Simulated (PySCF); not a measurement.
**Run report: C2ClF3O, excited-state calculation**

System: C2ClF3O, SMILES O=C(Cl)C(F)(F)F.
Method: TDDFT CAM-B3LYP/def2-TZVPD, vertical, gas phase, core orbitals frozen in the response (PySCF 2.14.0).

The geometry comes from this level: PBE0-D3(BJ)/def2-TZVP.

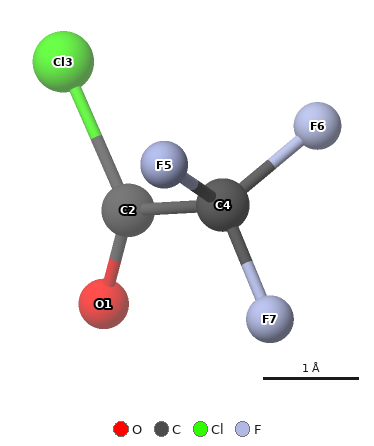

*The structure (ball-and-stick view, seen at a tilt; atoms are numbered from 1 in the order of the input).*

Bond lengths as drawn: C–C 1.55 Å, C–Cl 1.74 Å, C–F 1.32 to 1.33 Å and C–O 1.18 Å.

### Input file
```
{"job": {"kind": "uv", "xc": "CAM-B3LYP", "basis": "def2-TZVPD", "nstates": 12, "ntriplets": 4}, "charge": 0, "multiplicity": 1}
O      1.012734     1.608135    -0.193957
C      0.643029     0.503013    -0.034048
Cl     1.693978    -0.851864     0.276333
C     -0.847953     0.081616    -0.077066
F     -1.208092    -0.448046     1.086990
F     -1.040388    -0.818777    -1.034689
F     -1.603337     1.136012    -0.321223
```

The first line tells a small driver script what to run in PySCF; the rest is the geometry in Å.

### Log
```
coarse grid: 8144 points
cycle   1  E = -910.9394331709  dE =  1.517e+00  |g| = 1.333e+00  |ddm| = 2.407e+00
cycle   2  E = -910.3705038229  dE =  5.689e-01  |g| = 2.343e+00  |ddm| = 2.047e+00
cycle   3  E = -911.2546976566  dE = -8.842e-01  |g| = 2.161e-01  |ddm| = 1.290e+00
cycle   4  E = -911.2606683642  dE = -5.971e-03  |g| = 1.230e-01  |ddm| = 1.706e-01
cycle   5  E = -911.2630880072  dE = -2.420e-03  |g| = 1.465e-02  |ddm| = 5.823e-02
cycle   6  E = -911.2631332321  dE = -4.522e-05  |g| = 5.092e-03  |ddm| = 1.414e-02
cycle   7  E = -911.2631402755  dE = -7.043e-06  |g| = 1.353e-03  |ddm| = 5.284e-03
final grid: 80184 points
cycle   8  E = -911.2655972361  dE = -4.358e-05  |g| = 3.932e-03  |ddm| = 7.122e-02
cycle   9  E = -911.2655958095  dE =  1.427e-06  |g| = 4.890e-03  |ddm| = 5.289e-03
cycle  10  E = -911.2655992390  dE = -3.429e-06  |g| = 7.504e-04  |ddm| = 2.546e-03
cycle  11  E = -911.2655993236  dE = -8.463e-08  |g| = 3.628e-04  |ddm| = 6.276e-04
cycle  12  E = -911.2655993462  dE = -2.259e-08  |g| = 8.498e-05  |ddm| = 2.279e-04
cycle  13  E = -911.2655993481  dE = -1.864e-09  |g| = 2.126e-05  |ddm| = 7.821e-05
cycle  14  E = -911.2655993483  dE = -2.774e-10  |g| = 1.035e-05  |ddm| = 4.365e-05
```

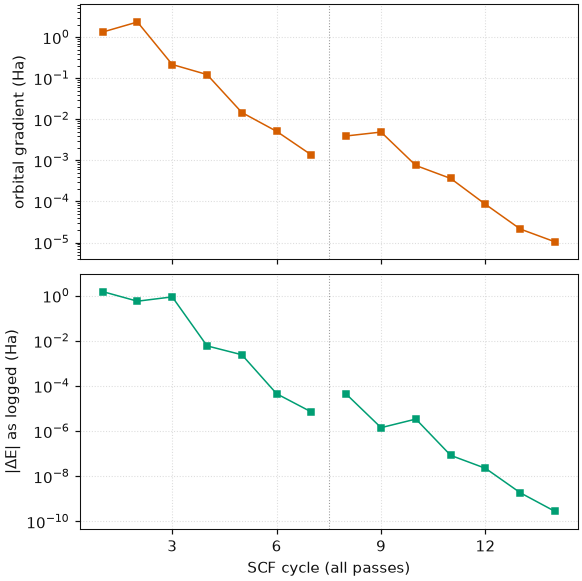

*Convergence of the self-consistent field: orbital gradient and size of the energy change against the SCF cycle. The dotted line marks the change from a coarse to the final integration grid.*

The first 7 cycles use a coarse grid, the final grid takes over at cycle 8, and the field converges after 14 cycles in all.

```
converged SCF energy = -911.2655993483

Static polarisability (au): isotropic 45.005, principal 35.715 44.258 55.043

Singlet excitations
state   eV       nm        f      main configurations
  1   4.9032    252.9   0.00009   H->L 0.97
  2   6.4041    193.6   0.00001   H-1->L 0.99
  3   6.9035    179.6   0.03411   H-2->L 0.85
  4   8.1343    152.4   0.01566   H-1->L+1 0.32, H-1->L+2 0.29, H-1->L+5 0.15
  5   8.1677    151.8   0.00069   H-2->L+1 0.42, H-2->L+2 0.32, H-2->L+5 0.20
  6   8.7208    142.2   0.14744   H->L+1 0.69, H->L+2 0.08
  7   8.8196    140.6   0.20164   H->L+2 0.56, H-1->L+1 0.10
  8   9.3336    132.8   0.00154   H-5->L 0.62, H-6->L 0.30
  9   9.3533    132.6   0.03475   H-1->L+1 0.47, H-1->L+2 0.24, H-1->L+5 0.12
 10   9.4097    131.8   0.04467   H-2->L+1 0.51, H-2->L+2 0.28, H-2->L+5 0.12
 11   9.5879    129.3   0.00052   H-3->L 0.99
 12   9.7055    127.7   0.00066   H-6->L 0.34, H-5->L 0.23, H-8->L 0.22

Triplet excitations (Tamm-Dancoff, eV): 4.3394 5.5170 6.2090 7.1889
```

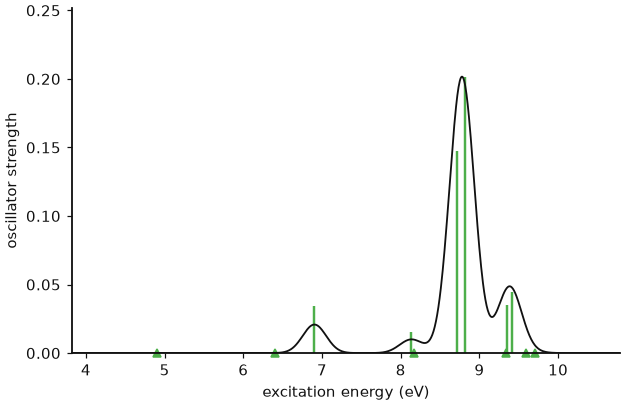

*Computed excitations as sticks (degenerate states added up, dark ones marked on the axis), with a Gaussian envelope of 0.35 eV full width at half maximum, scaled to the tallest.*

Of the 12 states the lowest lies at 4.90 eV (f = 0.000); the strongest line is at 8.82 eV, or 141 nm (f = 0.202).

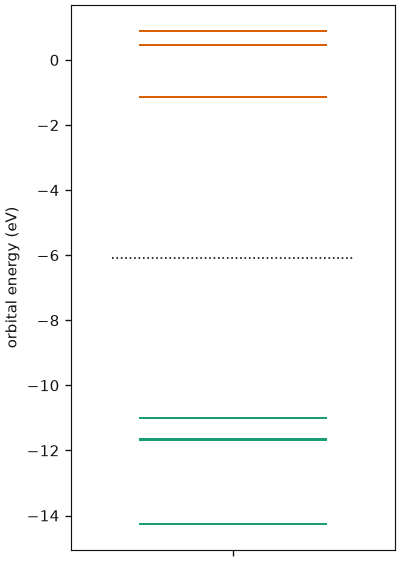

*Orbital energies near the frontier; the dotted line parts filled from empty levels, and levels within 0.02 eV of each other stand side by side.*

Highest filled −11.00 eV, lowest empty −1.14 eV, 9.86 eV apart.

### Key numbers

```json
{"quantity": "outcome", "value": "converged"}
{"quantity": "total energy", "value": "−911.265599 hartree"}
{"quantity": "HOMO", "value": "−11.00 eV"}
{"quantity": "LUMO", "value": "−1.14 eV"}
{"quantity": "dipole moment", "value": "0.96 D"}
{"quantity": "mean polarisability", "value": "45.01 a.u."}
{"quantity": "lowest singlet excitation", "value": "4.90 eV"}
{"quantity": "hardware", "value": "4 threads of AMD EPYC (Zen 5), 16 GiB of memory available, shared host"}
{"quantity": "wall time", "value": "36 s (CPU time 63 s)"}
{"quantity": "peak memory", "value": "1.2 GiB"}
```
